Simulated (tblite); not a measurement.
## Geometry relaxation of C3H9BF2Si

The run: geometry relaxation of C3H9BF2Si. Method and program: GFN2-xTB geometry optimisation, gas phase (tblite 0.8.0).

It belongs to a series of runs on one base structure; here: constitutional isomer.

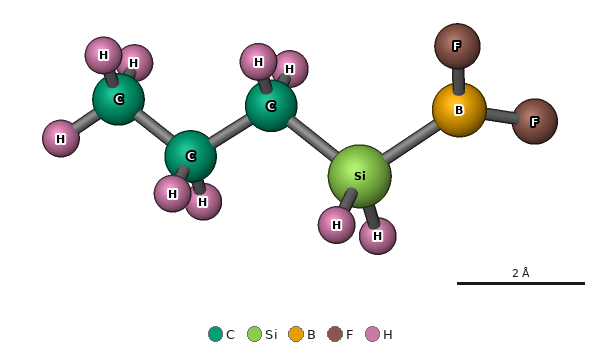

The starting structure (ball-and-stick view, seen at a tilt). Bond lengths as drawn: B–F 1.44 to 1.46 Å, B–Si 1.93 Å, C–C 1.51 to 1.54 Å, C–H 1.11 to 1.13 Å, C–Si 1.86 Å and H–Si 1.47 to 1.49 Å.

**Summary**

```tsv
quantity	value
outcome	converged
total energy	−640.0336 eV
hardware	1 CPU thread, shared host
peak memory	0.18 GiB
```

**Input file**
```
{"job": {"kind": "relax", "xc": "GFN2-xTB", "basis": "xTB"}, "charge": 0, "multiplicity": 1}
C     -2.484400    -0.265800    -0.611200
C     -1.323400    -0.014600     0.322600
C      0.019500    -0.359400    -0.342800
Si     1.445200    -0.045600     0.810300
B      3.107700    -0.491600    -0.071100
F      3.964200    -1.519600     0.453600
F      3.480500     0.209000    -1.292200
H     -2.394600     0.380000    -1.510600
H     -2.522200    -1.333700    -0.914900
H     -3.447200    -0.012300    -0.089000
H     -1.325500     1.047300     0.640000
H     -1.452200    -0.653900     1.240100
H      0.144100     0.279700    -1.237700
H      0.027300    -1.425100    -0.652700
H      1.459900     1.370500     1.220100
H      1.293500    -0.898000     2.024300
```

The first line tells a small driver script what to run in tblite; the rest is the geometry in Å.

Command:
```bash
OMP_NUM_THREADS=1 python <driver script> task.json out
```

**What the program printed**
```
step      E/eV     max force
  0    -639.28274    3.564
  1    -639.73399    2.284
  2    -639.88271    2.246
  3    -639.94275    0.847
  4    -639.98772    0.435
  5    -640.00086    0.454
  6    -640.01029    0.288
  7    -640.01560    0.214
  8    -640.02107    0.266
  9    -640.02459    0.260
 10    -640.02710    0.166
 11    -640.02889    0.125
 12    -640.03029    0.111
 13    -640.03119    0.082
 14    -640.03164    0.052
 15    -640.03187    0.042
 16    -640.03205    0.037
 17    -640.03221    0.035
 18    -640.03233    0.027
 19    -640.03244    0.026
 20    -640.03261    0.038
 21    -640.03285    0.054
 22    -640.03310    0.046
 23    -640.03328    0.034
 24    -640.03338    0.032
 25    -640.03347    0.032
 26    -640.03355    0.033
 27    -640.03360    0.019
 28    -640.03362    0.007
```

**Trajectory as extended XYZ (Å, eV, eV/Å), 14 of the 29 frames kept, from step=0 to step=28**
```
16
Properties=species:S:1:pos:R:3:forces:R:3 step=0 energy=-639.28274
C    -2.4844   -0.2658   -0.6112   -0.9860   0.0770  -0.2070
C    -1.3234   -0.0146    0.3226    0.1770  -0.3350   0.6810
C     0.0195   -0.3594   -0.3428   -0.7960  -0.0080  -0.4610
Si    1.4452   -0.0456    0.8103    0.4970   0.0200   1.1320
B     3.1077   -0.4916   -0.0711    2.6030  -0.6380  -1.5200
F     3.9642   -1.5196    0.4536   -1.5820   2.5340  -1.7650
F     3.4805    0.2090   -1.2922   -0.3150  -2.0560   2.8940
H    -2.3946    0.3800   -1.5106   -0.1390  -0.5260   0.5070
H    -2.5222   -1.3337   -0.9149   -0.0040   0.7500   0.1070
H    -3.4472   -0.0123   -0.0890    0.8120  -0.2690  -0.5900
H    -1.3255    1.0473    0.6400    0.0620  -0.5730  -0.1100
H    -1.4522   -0.6539    1.2401    0.1610   0.6360  -0.7210
H     0.1441    0.2797   -1.2377   -0.1450  -0.4530   0.2080
H     0.0273   -1.4251   -0.6527   -0.1610   0.5950  -0.0340
H     1.4599    1.3705    1.2201   -0.1130  -0.0350   0.0670
H     1.2935   -0.8980    2.0243   -0.0720   0.2820  -0.1860
16
Properties=species:S:1:pos:R:3:forces:R:3 step=2 energy=-639.88271
C    -2.5035   -0.2637   -0.6116    0.2910  -0.0010   0.0700
C    -1.3254   -0.0231    0.3295   -0.0890   0.0440  -0.2920
C     0.0013   -0.3571   -0.3452    0.2070   0.1240   0.3410
Si    1.4683   -0.0483    0.8356    0.2830  -0.0400  -0.2250
B     3.1661   -0.5024   -0.1090   -1.8740   0.4730   1.1450
F     3.9233   -1.4375    0.3870    1.0460  -0.4420  -0.3890
F     3.4807    0.1338   -1.1971    0.9470  -0.0590  -0.7760
H    -2.4002    0.3628   -1.4952   -0.0800  -0.0640  -0.0190
H    -2.5238   -1.3090   -0.9125   -0.0730   0.0400  -0.0610
H    -3.4272   -0.0200   -0.1071   -0.2540   0.0210   0.0020
H    -1.3227    1.0271    0.6372    0.0330  -0.1270   0.0100
H    -1.4468   -0.6358    1.2212    0.0240  -0.0010   0.0610
H     0.1374    0.2648   -1.2336   -0.1350  -0.1290  -0.0280
H     0.0198   -1.4060   -0.6558   -0.1600   0.1200  -0.0900
H     1.4552    1.3706    1.2239   -0.0890  -0.0020   0.1020
H     1.2900   -0.8893    2.0214   -0.0760   0.0440   0.1480
16
Properties=species:S:1:pos:R:3:forces:R:3 step=4 energy=-639.98772
C    -2.4993   -0.2633   -0.6097   -0.0380   0.0000   0.0050
C    -1.3272   -0.0234    0.3235    0.0610   0.0020   0.0520
C     0.0055   -0.3528   -0.3353    0.0930   0.0130   0.0380
Si    1.4770   -0.0486    0.8355   -0.3300   0.1090   0.1710
B     3.1260   -0.4911   -0.0845    0.3070  -0.0730  -0.1180
F     3.9469   -1.4319    0.3584    0.1270   0.1950  -0.3680
F     3.5108    0.1137   -1.1986    0.2480  -0.2960   0.1520
H    -2.4040    0.3581   -1.4941   -0.0430   0.0250  -0.1010
H    -2.5267   -1.3044   -0.9146   -0.0490  -0.0760  -0.0640
H    -3.4320   -0.0208   -0.1105   -0.0960   0.0020  -0.0190
H    -1.3212    1.0201    0.6371    0.0050   0.0470   0.0270
H    -1.4451   -0.6325    1.2197    0.0000  -0.0200   0.0400
H     0.1315    0.2576   -1.2336   -0.0690  -0.0470  -0.0010
H     0.0127   -1.3982   -0.6593   -0.0960   0.0630  -0.0200
H     1.4511    1.3702    1.2285   -0.0650  -0.0080   0.0960
H     1.2866   -0.8857    2.0262   -0.0560   0.0630   0.1100
16
Properties=species:S:1:pos:R:3:forces:R:3 step=6 energy=-640.01029
C    -2.5003   -0.2632   -0.6093   -0.0630  -0.0120  -0.0480
C    -1.3259   -0.0236    0.3237   -0.0270   0.0180   0.0660
C     0.0090   -0.3505   -0.3304   -0.0920  -0.0170  -0.0730
Si    1.4679   -0.0442    0.8444   -0.0470   0.0170   0.0690
B     3.1248   -0.4896   -0.0808    0.2610  -0.0500  -0.1100
F     3.9637   -1.4203    0.3282    0.1610  -0.1190   0.0040
F     3.5358    0.0904   -1.1915    0.0890   0.0440  -0.1300
H    -2.4081    0.3564   -1.4975   -0.0260   0.0140  -0.0440
H    -2.5305   -1.3046   -0.9183   -0.0300  -0.0400  -0.0270
H    -3.4375   -0.0214   -0.1137   -0.0190  -0.0050  -0.0200
H    -1.3203    1.0189    0.6385   -0.0120   0.0760   0.0280
H    -1.4443   -0.6316    1.2204   -0.0120  -0.0330   0.0420
H     0.1256    0.2522   -1.2336   -0.0140   0.0330  -0.0110
H     0.0049   -1.3916   -0.6617   -0.0340  -0.0310   0.0120
H     1.4456    1.3705    1.2359   -0.0690   0.0620   0.1130
H     1.2819   -0.8808    2.0343   -0.0650   0.0440   0.1290
16
Properties=species:S:1:pos:R:3:forces:R:3 step=9 energy=-640.02459
C    -2.5058   -0.2642   -0.6130    0.0030   0.0060   0.0130
C    -1.3311   -0.0213    0.3281   -0.0610   0.0010  -0.0460
C     0.0029   -0.3501   -0.3319    0.0030   0.0150   0.0530
Si    1.4634   -0.0416    0.8525    0.2290  -0.0610  -0.1080
B     3.1496   -0.4935   -0.0880    0.0090   0.0010   0.0210
F     3.9930   -1.4280    0.3111    0.0390  -0.0430   0.0290
F     3.5612    0.0824   -1.2033    0.0000   0.0390  -0.0320
H    -2.4137    0.3564   -1.5037   -0.0150  -0.0320   0.0390
H    -2.5362   -1.3082   -0.9232   -0.0080   0.0530   0.0140
H    -3.4440   -0.0224   -0.1182   -0.0100  -0.0120  -0.0340
H    -1.3220    1.0251    0.6423   -0.0450  -0.0520  -0.0030
H    -1.4457   -0.6342    1.2252   -0.0320   0.0390  -0.0380
H     0.1200    0.2534   -1.2352   -0.0170   0.0170   0.0160
H    -0.0041   -1.3921   -0.6618   -0.0220  -0.0060   0.0180
H     1.4337    1.3766    1.2539   -0.0440  -0.0500   0.0510
H     1.2712   -0.8714    2.0537   -0.0300   0.0850   0.0060
16
Properties=species:S:1:pos:R:3:forces:R:3 step=11 energy=-640.02889
C    -2.5085   -0.2642   -0.6139    0.0020   0.0070   0.0140
C    -1.3362   -0.0204    0.3276    0.0490  -0.0080  -0.0110
C     0.0006   -0.3493   -0.3299    0.0720   0.0060   0.0400
Si    1.4755   -0.0443    0.8492    0.0270  -0.0090  -0.0460
B     3.1630   -0.4958   -0.0912    0.0180  -0.0080   0.0030
F     4.0058   -1.4334    0.3071   -0.0050   0.0270  -0.0120
F     3.5698    0.0822   -1.2091   -0.0060  -0.0120   0.0440
H    -2.4167    0.3546   -1.5038   -0.0040   0.0060  -0.0050
H    -2.5389   -1.3066   -0.9241   -0.0020  -0.0020   0.0050
H    -3.4471   -0.0236   -0.1221   -0.0410   0.0010  -0.0040
H    -1.3260    1.0245    0.6436   -0.0510  -0.0220  -0.0070
H    -1.4487   -0.6327    1.2245   -0.0450   0.0200  -0.0210
H     0.1169    0.2551   -1.2343   -0.0150  -0.0100   0.0470
H    -0.0089   -1.3925   -0.6603   -0.0130   0.0370   0.0270
H     1.4264    1.3750    1.2641   -0.0010  -0.1250  -0.0040
H     1.2653   -0.8617    2.0611    0.0150   0.0920  -0.0700
16
Properties=species:S:1:pos:R:3:forces:R:3 step=13 energy=-640.03119
C    -2.5095   -0.2637   -0.6135   -0.0030  -0.0020  -0.0110
C    -1.3362   -0.0205    0.3266    0.0250   0.0020   0.0260
C     0.0033   -0.3484   -0.3264    0.0030  -0.0020  -0.0040
Si    1.4846   -0.0468    0.8440   -0.0820   0.0060   0.0020
B     3.1692   -0.4972   -0.0919    0.0220  -0.0120  -0.0100
F     4.0115   -1.4347    0.3053    0.0130   0.0160  -0.0090
F     3.5732    0.0821   -1.2095    0.0130  -0.0060   0.0230
H    -2.4184    0.3539   -1.5037    0.0000   0.0200  -0.0220
H    -2.5402   -1.3054   -0.9240   -0.0010  -0.0280  -0.0020
H    -3.4506   -0.0242   -0.1244   -0.0060   0.0040   0.0060
H    -1.3312    1.0227    0.6436   -0.0240   0.0290  -0.0010
H    -1.4531   -0.6307    1.2228   -0.0300  -0.0170   0.0170
H     0.1147    0.2555   -1.2309    0.0080   0.0030   0.0220
H    -0.0117   -1.3907   -0.6577    0.0080   0.0110   0.0190
H     1.4230    1.3663    1.2686    0.0230  -0.0640  -0.0140
H     1.2637   -0.8512    2.0598    0.0300   0.0400  -0.0420
16
Properties=species:S:1:pos:R:3:forces:R:3 step=15 energy=-640.03187
C    -2.5098   -0.2638   -0.6139    0.0010  -0.0030  -0.0100
C    -1.3356   -0.0203    0.3274   -0.0330   0.0060   0.0110
C     0.0039   -0.3482   -0.3254   -0.0420   0.0010  -0.0050
Si    1.4839   -0.0475    0.8420   -0.0130  -0.0140  -0.0200
B     3.1713   -0.4980   -0.0921   -0.0080  -0.0070   0.0000
F     4.0143   -1.4346    0.3043    0.0180   0.0040   0.0030
F     3.5753    0.0819   -1.2089    0.0180   0.0060   0.0050
H    -2.4189    0.3546   -1.5046    0.0010   0.0020  -0.0010
H    -2.5406   -1.3063   -0.9241    0.0010  -0.0020   0.0010
H    -3.4517   -0.0242   -0.1248    0.0200  -0.0010  -0.0030
H    -1.3340    1.0235    0.6436   -0.0100   0.0150   0.0010
H    -1.4559   -0.6309    1.2231   -0.0150  -0.0090   0.0120
H     0.1145    0.2559   -1.2290    0.0100   0.0120  -0.0010
H    -0.0121   -1.3898   -0.6561    0.0090  -0.0110   0.0070
H     1.4232    1.3608    1.2694    0.0220   0.0040  -0.0040
H     1.2647   -0.8462    2.0577    0.0200  -0.0040   0.0050
16
Properties=species:S:1:pos:R:3:forces:R:3 step=17 energy=-640.03221
C    -2.5100   -0.2640   -0.6149   -0.0030   0.0000   0.0010
C    -1.3376   -0.0198    0.3286   -0.0250   0.0010  -0.0090
C     0.0014   -0.3480   -0.3252   -0.0150   0.0020   0.0070
Si    1.4823   -0.0487    0.8399    0.0290  -0.0120  -0.0150
B     3.1724   -0.4991   -0.0926   -0.0140  -0.0060  -0.0020
F     4.0173   -1.4343    0.3039    0.0080   0.0070   0.0080
F     3.5779    0.0822   -1.2082    0.0130   0.0090   0.0050
H    -2.4192    0.3551   -1.5053    0.0030  -0.0090   0.0060
H    -2.5408   -1.3070   -0.9241    0.0040   0.0100   0.0000
H    -3.4512   -0.0242   -0.1252    0.0010  -0.0010  -0.0050
H    -1.3362    1.0250    0.6437   -0.0100  -0.0110   0.0010
H    -1.4585   -0.6316    1.2242   -0.0100   0.0110  -0.0050
H     0.1150    0.2569   -1.2280   -0.0080   0.0030  -0.0020
H    -0.0119   -1.3901   -0.6548   -0.0080  -0.0040  -0.0010
H     1.4249    1.3584    1.2696    0.0200   0.0180  -0.0070
H     1.2666   -0.8440    2.0572    0.0140  -0.0190   0.0170
16
Properties=species:S:1:pos:R:3:forces:R:3 step=19 energy=-640.03244
C    -2.5104   -0.2641   -0.6155   -0.0100   0.0020   0.0030
C    -1.3402   -0.0194    0.3290    0.0130  -0.0030  -0.0070
C    -0.0012   -0.3477   -0.3247    0.0200  -0.0010   0.0080
Si    1.4828   -0.0504    0.8375    0.0080   0.0030   0.0180
B     3.1726   -0.5004   -0.0933    0.0060  -0.0060  -0.0120
F     4.0195   -1.4333    0.3044    0.0010   0.0070   0.0100
F     3.5803    0.0832   -1.2071    0.0090   0.0090   0.0040
H    -2.4191    0.3550   -1.5054    0.0030  -0.0040  -0.0030
H    -2.5406   -1.3070   -0.9242    0.0020   0.0010  -0.0050
H    -3.4509   -0.0242   -0.1258   -0.0250   0.0010  -0.0030
H    -1.3386    1.0255    0.6438   -0.0100  -0.0110   0.0020
H    -1.4612   -0.6314    1.2246   -0.0100   0.0130  -0.0060
H     0.1148    0.2579   -1.2273   -0.0210  -0.0070   0.0050
H    -0.0123   -1.3904   -0.6538   -0.0210   0.0090  -0.0040
H     1.4277    1.3574    1.2689    0.0210   0.0040  -0.0150
H     1.2692   -0.8436    2.0575    0.0130  -0.0160   0.0040
16
Properties=species:S:1:pos:R:3:forces:R:3 step=22 energy=-640.03310
C    -2.5134   -0.2643   -0.6168   -0.0030   0.0000  -0.0040
C    -1.3456   -0.0188    0.3292    0.0260   0.0020   0.0190
C    -0.0051   -0.3471   -0.3217    0.0180  -0.0030   0.0040
Si    1.4855   -0.0546    0.8347   -0.0250   0.0110   0.0370
B     3.1738   -0.5049   -0.0971    0.0330   0.0140   0.0000
F     4.0265   -1.4293    0.3079   -0.0030  -0.0050   0.0050
F     3.5896    0.0876   -1.2031    0.0000   0.0020  -0.0050
H    -2.4185    0.3539   -1.5066   -0.0100   0.0070  -0.0150
H    -2.5399   -1.3069   -0.9255   -0.0140  -0.0120  -0.0060
H    -3.4548   -0.0244   -0.1285   -0.0200  -0.0050  -0.0150
H    -1.3473    1.0251    0.6447    0.0060   0.0190   0.0000
H    -1.4708   -0.6284    1.2250    0.0050  -0.0130   0.0120
H     0.1099    0.2591   -1.2242   -0.0140  -0.0100   0.0080
H    -0.0179   -1.3895   -0.6520   -0.0190   0.0110  -0.0030
H     1.4407    1.3556    1.2637    0.0150  -0.0160  -0.0170
H     1.2798   -0.8459    2.0590    0.0080  -0.0010  -0.0190
16
Properties=species:S:1:pos:R:3:forces:R:3 step=24 energy=-640.03338
C    -2.5148   -0.2643   -0.6176    0.0060   0.0000  -0.0020
C    -1.3469   -0.0184    0.3302   -0.0100   0.0040   0.0110
C    -0.0058   -0.3470   -0.3199   -0.0120   0.0000   0.0060
Si    1.4857   -0.0559    0.8355    0.0090  -0.0050  -0.0090
B     3.1761   -0.5059   -0.0984    0.0100   0.0230   0.0200
F     4.0299   -1.4281    0.3094   -0.0040  -0.0050  -0.0010
F     3.5941    0.0895   -1.2020   -0.0020  -0.0030  -0.0030
H    -2.4189    0.3537   -1.5079   -0.0110   0.0010  -0.0010
H    -2.5406   -1.3074   -0.9265   -0.0140   0.0020   0.0000
H    -3.4578   -0.0247   -0.1308    0.0030  -0.0080  -0.0210
H    -1.3504    1.0259    0.6451    0.0130   0.0110  -0.0010
H    -1.4745   -0.6279    1.2258    0.0110  -0.0110   0.0090
H     0.1067    0.2589   -1.2226    0.0000  -0.0010   0.0040
H    -0.0217   -1.3886   -0.6516   -0.0070  -0.0010   0.0000
H     1.4469    1.3546    1.2607    0.0070  -0.0010  -0.0070
H     1.2844   -0.8474    2.0593    0.0000  -0.0050  -0.0070
16
Properties=species:S:1:pos:R:3:forces:R:3 step=26 energy=-640.03355
C    -2.5151   -0.2644   -0.6181    0.0020   0.0000   0.0020
C    -1.3479   -0.0179    0.3315   -0.0170   0.0000  -0.0040
C    -0.0067   -0.3470   -0.3186   -0.0140   0.0000   0.0030
Si    1.4863   -0.0567    0.8355    0.0180  -0.0070  -0.0270
B     3.1784   -0.5045   -0.0976   -0.0040   0.0120   0.0150
F     4.0310   -1.4280    0.3100   -0.0020   0.0000  -0.0020
F     3.5960    0.0901   -1.2018    0.0000  -0.0030   0.0020
H    -2.4200    0.3537   -1.5087    0.0000  -0.0040   0.0060
H    -2.5420   -1.3076   -0.9270   -0.0010   0.0070   0.0020
H    -3.4593   -0.0255   -0.1335    0.0030  -0.0020  -0.0090
H    -1.3508    1.0272    0.6453    0.0070  -0.0070   0.0020
H    -1.4753   -0.6285    1.2269    0.0070   0.0050   0.0000
H     0.1051    0.2587   -1.2215    0.0040   0.0050   0.0030
H    -0.0243   -1.3881   -0.6514   -0.0020  -0.0060   0.0050
H     1.4504    1.3539    1.2588    0.0010   0.0080   0.0010
H     1.2866   -0.8485    2.0587   -0.0030  -0.0080   0.0010
16
Properties=species:S:1:pos:R:3:forces:R:3 step=28 energy=-640.03362
C    -2.5154   -0.2644   -0.6183   -0.0040   0.0000   0.0010
C    -1.3491   -0.0176    0.3321    0.0000  -0.0020  -0.0040
C    -0.0079   -0.3470   -0.3178   -0.0010  -0.0020  -0.0030
Si    1.4873   -0.0575    0.8342   -0.0020   0.0020  -0.0050
B     3.1794   -0.5036   -0.0968    0.0020   0.0010   0.0010
F     4.0316   -1.4276    0.3106    0.0010   0.0010   0.0000
F     3.5971    0.0905   -1.2012    0.0030   0.0000   0.0020
H    -2.4204    0.3535   -1.5089    0.0050  -0.0010   0.0020
H    -2.5427   -1.3074   -0.9272    0.0040   0.0000   0.0000
H    -3.4600   -0.0260   -0.1352   -0.0060   0.0020   0.0010
H    -1.3512    1.0275    0.6455    0.0020  -0.0060   0.0040
H    -1.4759   -0.6284    1.2275    0.0010   0.0070   0.0000
H     0.1043    0.2588   -1.2206    0.0020   0.0030   0.0020
H    -0.0258   -1.3882   -0.6508   -0.0020  -0.0040   0.0050
H     1.4528    1.3536    1.2574   -0.0020   0.0020   0.0000
H     1.2881   -0.8493    2.0581   -0.0020  -0.0030  -0.0060
```

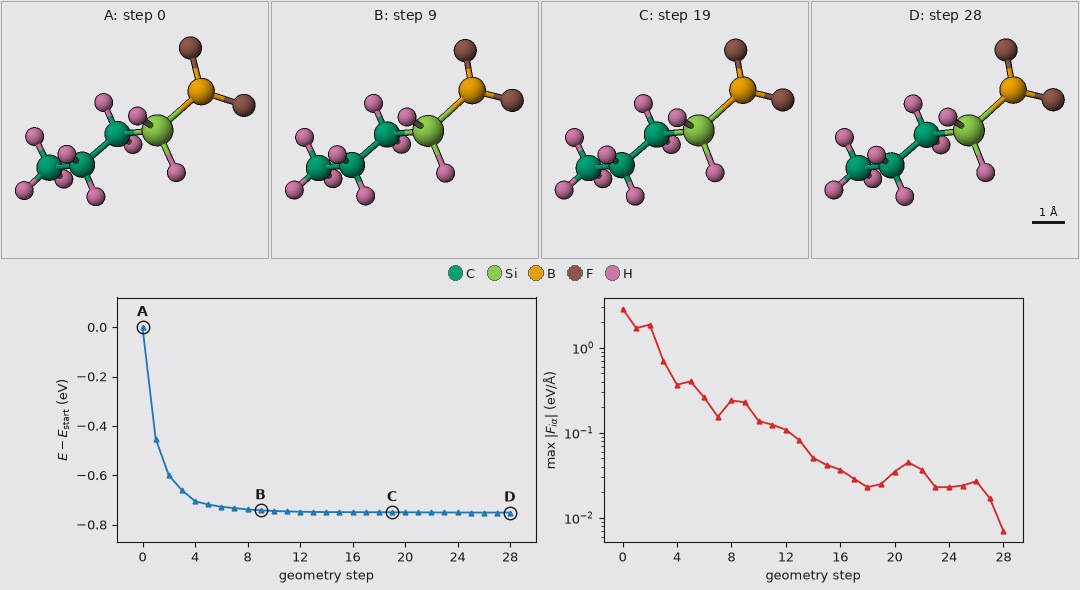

Frames of the relaxation (ball-and-stick view, seen at a tilt) above the curves, on which the letters mark them (steps are counted from 0).

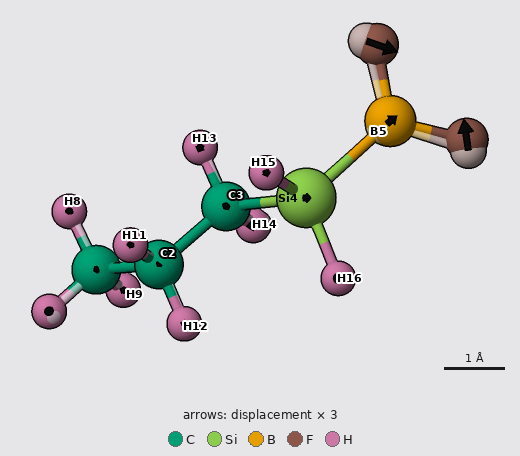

Start (faint) and end (solid) with the displacements as black arrows, magnified 3 times (ball-and-stick view, seen at a tilt). The two geometries are laid on each other by the best rigid fit. F7 moves most after the best rigid fit: 0.19 Å. Largest moves by element: F 0.19 Å, B 0.08 Å, H 0.06 Å, Si 0.05 Å, C 0.04 Å. Among the contacts that change: B5–F7 1.456 → 1.322 Å, B5–F6 1.437 → 1.321 Å, C3–Si4 1.860 → 1.910 Å, Si4–B5 1.934 → 1.982 Å. Among the angles that change: F6–B5–F7 119.8° → 111.6°, Si4–B5–F7 119.4° → 124.1°, B5–Si4–H16 109.1° → 112.7°. The energy falls by 0.751 eV in 28 geometry steps. The largest force component goes from 2.9 to 0.007 eV/Å. (Atoms are counted from 1 in the order of the input.)

Timing: the GFN2-xTB geometry optimisation behind this (16 atoms in its input) took 0.28 s on one thread of Arm Neoverse N1. The machine was shared, so the time is rough.
